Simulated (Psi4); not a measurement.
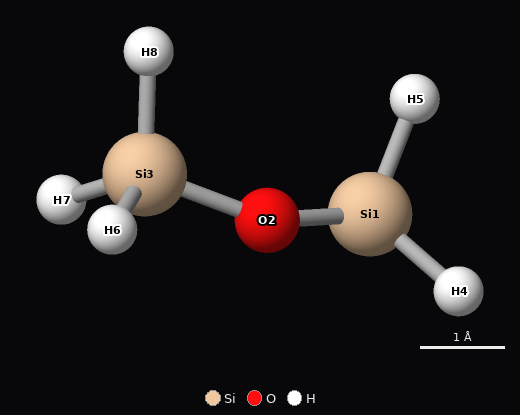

Fig. 1: The structure as given in the input (ball-and-stick view, seen at a tilt; atoms are numbered from 1 in the order of the input).

# Single-point calculation, with input and output: Si₂H₅O

- system: Si₂H₅O, multiplicity 2
- method: PBE0/def2-SVP, UKS, dispersion D4 (Psi4 1.11)

### What the program printed
```
=> Loading Basis Set <=

    Name: DEF2-SVP
    Role: ORBITAL
    Keyword: BASIS

   => PBE0-D4(BJ,EEQ)ATM: Empirical Dispersion <=

        a1 =       0.400856
        a2 =       5.029288
       alp =      16.000000
        s6 =       1.000000
        s8 =       1.200655
        s9 =       1.000000
        ga =       3.000000
        gc =       2.000000
        wf =       6.000000

         ---------------------------------------------------------
                                   SCF
                              UKS Reference
                        1 Threads,   1525 MiB Core
         ---------------------------------------------------------

  ==> Geometry <==

    Molecular point group: c1
    Full point group: C1

    Geometry (in Angstrom), charge = 0, multiplicity = 2:

       Center              X                  Y                   Z               Mass
    ------------   -----------------  -----------------  -----------------  -----------------
         SI          -0.839395421611     1.033061537363    -0.878493332675    27.976926534650
         O            0.296444578389     0.071391537363    -0.204353332675    15.994914619570
         SI           0.646464578389    -1.058408462637     0.922776667325    27.976926534650
         H           -0.189745421611     1.852821537363    -1.929193332675     1.007825032230
         H           -1.435275421611     1.923161537363     0.152356667325     1.007825032230
         H            2.095164578389    -1.362728462637     0.841036667325     1.007825032230
         H           -0.138415421611    -2.295198462637     0.669806667325     1.007825032230
         H            0.319184578389    -0.547468462637     2.279936667325     1.007825032230

  Running in c1 symmetry.

  Rotational constants: A =      1.39873  B =      0.10303  C =      0.10053 [cm^-1]
  Rotational constants: A =  41932.94788  B =   3088.80861  C =   3013.81281 [MHz]
  Nuclear repulsion =  149.994041422267571

  Charge       = 0
  Multiplicity = 2
  Electrons    = 41
  Nalpha       = 21
  Nbeta        = 20

  ==> Algorithm <==

  SCF Algorithm Type is DF.
  DIIS enabled.
  MOM disabled.
  Fractional occupation disabled.
  Guess Type is SAD.
  Energy threshold   = 1.00e-06
  Density threshold  = 1.00e-06
  Integral threshold = 1.00e-12

  ==> Primary Basis <==

  Basis Set: DEF2-SVP
    Blend: DEF2-SVP
    Number of shells: 37
    Number of basis functions: 75
    Number of Cartesian functions: 78
    Spherical Harmonics?: true
    Max angular momentum: 2

  ==> DFT Potential <==

   => LibXC <=

    Version 7.1.2

   => Composite Functional: PBE0-D4BJEEQATM <=

    PBE0-d4bjeeqatm Hyb-GGA Exchange-Correlation Functional

    Deriv               =              1
    GGA                 =           TRUE
    Meta                =          FALSE

    Exchange Hybrid     =           TRUE
    MP2 Hybrid          =          FALSE

   => Exchange Functionals <=

    0.7500   Perdew, Burke & Ernzerhof

   => Exact (HF) Exchange <=

    0.2500               HF

   => Correlation Functionals <=

    1.0000   Perdew, Burke & Ernzerhof

   => LibXC Density Thresholds  <==

    XC_HYB_GGA_XC_PBEH:  1.00E-15

   => Molecular Quadrature <=

    Radial Scheme          =       TREUTLER
    Pruning Scheme         =           NONE
    Nuclear Scheme         =       TREUTLER

    Blocking Scheme        =         OCTREE
    BS radius alpha        =              1
    Pruning alpha          =              1
    Radial Points          =             75
    Spherical Points       =            302
    Total Points           =         172901
    Total Blocks           =           1363
    Max Points             =            256
    Max Functions          =             74
    Weights Tolerance      =       1.00E-15

   => Loading Basis Set <=

    Name: (DEF2-SVP AUX)
    Role: JKFIT
    Keyword: DF_BASIS_SCF

  ==> Integral Setup <==

  DFHelper Memory: AOs need 0.020 GiB; user supplied 0.821 GiB.
  SCF_SUBTYPE=INCORE selected. In-core MEM_DF algorithm will be used.
  Using in-core AOs.

  ==> MemDFJK: Density-Fitted J/K Matrices <==

    J tasked:                   Yes
    K tasked:                   Yes
    wK tasked:                   No
    Memory [MiB]:               840
    Algorithm:                 Core
    Schwarz Cutoff:           1E-12
    Mask sparsity (%):       3.1644
    Fitting Condition:        1E-10

   => Auxiliary Basis Set <=

  Basis Set: (DEF2-SVP AUX)
    Blend: DEF2-UNIVERSAL-JKFIT
    Number of shells: 131
    Number of basis functions: 423
    Number of Cartesian functions: 503
    Spherical Harmonics?: true
    Max angular momentum: 4

  Cached 100.0% of DFT collocation blocks in 0.296 [GiB].

  Minimum eigenvalue in the overlap matrix is 1.2223184525E-02.
  Reciprocal condition number of the overlap matrix is 2.8166463335E-03.
    Using symmetric orthogonalization.

  ==> Pre-Iterations <==

  SCF Guess: Superposition of Atomic Densities via on-the-fly atomic UHF (no occupation information).

   -------------------------
    Irrep   Nso     Nmo
   -------------------------
     A         75      75
   -------------------------
    Total      75      75
   -------------------------

  ==> Iterations <==

                           Total Energy        Delta E     RMS |[F,P]|

   @DF-UKS iter SAD:  -656.13370691015984   -6.56134e+02   0.00000e+00
   @DF-UKS iter   1:  -656.50906831192867   -3.75361e-01   7.89760e-03 DIIS/ADIIS
   @DF-UKS iter   2:  -656.16466377137158    3.44405e-01   1.44172e-02 DIIS/ADIIS
   @DF-UKS iter   3:  -656.65085687186831   -4.86193e-01   6.05137e-04 DIIS/ADIIS
   @DF-UKS iter   4:  -656.65211502824263   -1.25816e-03   1.41942e-04 DIIS/ADIIS
   @DF-UKS iter   5:  -656.65219559482375   -8.05666e-05   2.61407e-05 DIIS
   @DF-UKS iter   6:  -656.65219892820517   -3.33338e-06   5.88499e-06 DIIS
   @DF-UKS iter   7:  -656.65219917854495   -2.50340e-07   1.64849e-06 DIIS
   @DF-UKS iter   8:  -656.65219919388767   -1.53427e-08   4.20311e-07 DIIS
  Energy and wave function converged.

  ==> Post-Iterations <==

   Electrons on quadrature grid:
      Nalpha   =   21.0000018749 ; deviation = 1.875e-06
      Nbeta    =   20.0000001139 ; deviation = 1.139e-07
      Ntotal   =   41.0000019889 ; deviation = 1.989e-06

   @Spin Contamination Metric:   1.426981657E-03
   @S^2 Expected:                7.500000000E-01
   @S^2 Observed:                7.514269817E-01
   @S   Expected:                5.000000000E-01
   @S   Observed:                5.000000000E-01

    Orbital Energies [Eh]
    ---------------------

    Alpha Occupied:

       1A    -66.271180     2A    -66.269698     3A    -19.222361
       4A     -5.361519     5A     -5.359236     6A     -3.701788
       7A     -3.698675     8A     -3.698461     9A     -3.695969
      10A     -3.695470    11A     -3.695430    12A     -1.023059
      13A     -0.617297    14A     -0.516039    15A     -0.448544
      16A     -0.433142    17A     -0.425991    18A     -0.363509
      19A     -0.343572    20A     -0.324925    21A     -0.219340

    Alpha Virtual:

      22A      0.008634    23A      0.065072    24A      0.070549
      25A      0.078893    26A      0.091890    27A      0.099067
      28A      0.124561    29A      0.181171    30A      0.260743
      31A      0.302362    32A      0.314879    33A      0.342420
      34A      0.364295    35A      0.403110    36A      0.410384
      37A      0.432253    38A      0.458681    39A      0.479204
      40A      0.539065    41A      0.543290    42A      0.547791
      43A      0.556340    44A      0.587162    45A      0.629698
      46A      0.652800    47A      0.879399    48A      0.890921
      49A      0.909371    50A      0.919287    51A      1.002692
      52A      1.139362    53A      1.145968    54A      1.246578
      55A      1.378043    56A      1.385056    57A      1.456484
      58A      1.523989    59A      1.577394    60A      1.620987
      61A      1.642689    62A      1.696782    63A      1.722831
      64A      1.730252    65A      1.777270    66A      2.005789
      67A      2.041856    68A      2.178983    69A      2.189579
      70A      2.198658    71A      2.655291    72A      2.663439
      73A      2.755252    74A      3.002499    75A      3.185416

    Beta Occupied:

       1A    -66.269709     2A    -66.267949     3A    -19.219694
       4A     -5.359246     5A     -5.357069     6A     -3.698499
       7A     -3.696442     8A     -3.695461     9A     -3.695430
      10A     -3.693453    11A     -3.691202    12A     -1.016973
      13A     -0.610902    14A     -0.505779    15A     -0.439090
      16A     -0.428986    17A     -0.414222    18A     -0.358339
      19A     -0.336610    20A     -0.320632

    Beta Virtual:

      21A     -0.078828    22A      0.017266    23A      0.076086
      24A      0.079931    25A      0.084920    26A      0.099584
      27A      0.113669    28A      0.131024    29A      0.192191
      30A      0.267902    31A      0.304706    32A      0.318396
      33A      0.348842    34A      0.391097    35A      0.411955
      36A      0.414854    37A      0.457946    38A      0.474087
      39A      0.497203    40A      0.549391    41A      0.554830
      42A      0.561244    43A      0.564178    44A      0.598373
      45A      0.634379    46A      0.684423    47A      0.886475
      48A      0.897655    49A      0.911209    50A      0.926364
      51A      1.010519    52A      1.143719    53A      1.152780
      54A      1.249940    55A      1.378195    56A      1.388019
      57A      1.466791    58A      1.527443    59A      1.580465
      60A      1.629027    61A      1.648066    62A      1.702996
      63A      1.723378    64A      1.733741    65A      1.779967
      66A      2.006234    67A      2.051557    68A      2.182965
      69A      2.191562    70A      2.203180    71A      2.661597
      72A      2.670167    73A      2.761554    74A      3.006123
      75A      3.189765

    Final Occupation by Irrep:
              A
    DOCC [    20 ]
    SOCC [     1 ]
    NA   [    21 ]
    NB   [    20 ]

  @DF-UKS Final Energy:  -656.65219919388767

   => Energetics <=

    Nuclear Repulsion Energy =            149.9940414222675713
    One-Electron Energy =               -1206.9484307464688300
    Two-Electron Energy =                 439.6149732549375244
    DFT Exchange-Correlation Energy =     -39.3079931530607425
    Empirical Dispersion Energy =          -0.0047899715633883
    VV10 Nonlocal Energy =                  0.0000000000000000
    Total Energy =                       -656.6521991938877818

  UHF NO Occupations:
  HONO-2 :   19  A 1.9999204
  HONO-1 :   20  A 1.9994497
  HONO-0 :   21  A 1.0000000
  LUNO+0 :   22  A 0.0005503
  LUNO+1 :   23  A 0.0000796
  LUNO+2 :   24  A 0.0000520
  LUNO+3 :   25  A 0.0000197

Computation Completed

Properties will be evaluated at   0.000000,   0.000000,   0.000000 [a0]

Properties computed using the SCF density matrix

 Multipole Moments:

 ------------------------------------------------------------------------------------
     Multipole            Electronic (a.u.)      Nuclear  (a.u.)        Total (a.u.)
 ------------------------------------------------------------------------------------

 L = 1.  Multiply by 2.5417464519 to convert [e a0] to [Debye]
 Dipole X            :         -0.7074454            0.6074292           -0.1000161
 Dipole Y            :          0.3307340           -0.4027705           -0.0720365
 Dipole Z            :         -1.7883106            1.8879939            0.0996833
 Magnitude           :                                                    0.1585221

 ------------------------------------------------------------------------------------

	total time  =         18 seconds =       0.30 minutes
```

This output came from the following input.

### Input file (job.py)
```python
import psi4

psi4.set_memory('1600 MB')
psi4.set_num_threads(1)
psi4.core.set_output_file('psi4.out', False)

molecule = psi4.geometry("""
0 2
Si    -0.710290     1.052660    -0.919520
O      0.425550     0.090990    -0.245380
Si     0.775570    -1.038810     0.881750
H     -0.060640     1.872420    -1.970220
H     -1.306170     1.942760     0.111330
H      2.224270    -1.343130     0.800010
H     -0.009310    -2.275600     0.628780
H      0.448290    -0.527870     2.238910
symmetry c1
""")

psi4.set_options({
    'basis': 'def2-SVP',
    'reference': 'uks',
})

result = psi4.energy('PBE0-D4', molecule=molecule)
print('E =', round(result, 9))
```

Launched with:
```bash
python job.py
```

### Key numbers

- outcome: converged
- total energy: −656.652199 hartree
- dispersion energy: −0.004790 hartree
- basis functions: 75
- ⟨S²⟩: 0.751
- dipole moment: 0.40 D
- hardware: 1 thread of Intel Xeon @ 2.50GHz (Skylake/Cascade Lake), 189 GiB of memory available, shared host
- wall time: 22 s
- peak memory: 0.54 GiB
